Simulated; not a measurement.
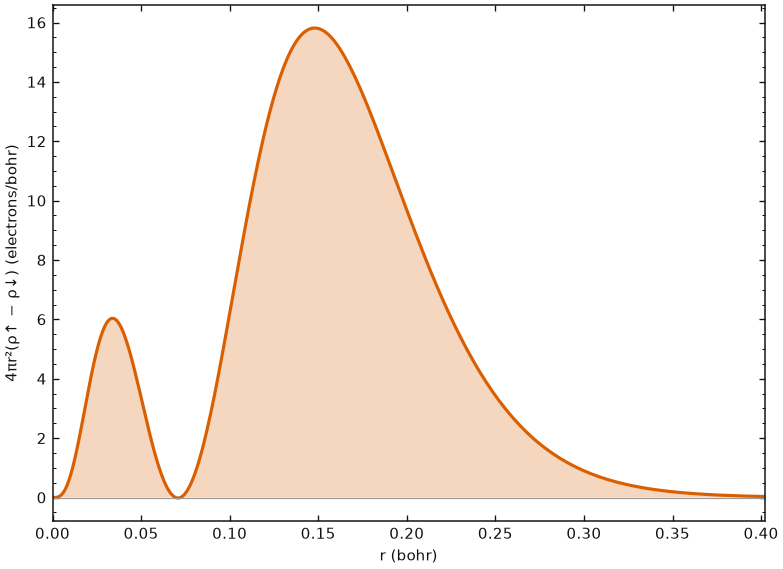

Po⁶⁸⁺ (Z = 84, 16 electrons) in the configuration [Ne] 3s2 3p4 (high spin). Level of theory: scalar-relativistic Kohn-Sham, exchange-only LDA, spin-polarised, spherical densities, point nucleus. Computed with the in-house radial solver.

The plot shows the radial spin density.

**Describe it and give its main numbers.**

The curve integrates to 2 unpaired electrons, held by 3p (+2). Its largest value, 15.8 electrons/bohr, lies near r = 0.15 bohr. Regions of the opposite sign are negligible.

Cost: the run behind this took 0.13 s on one thread (processor not recorded).
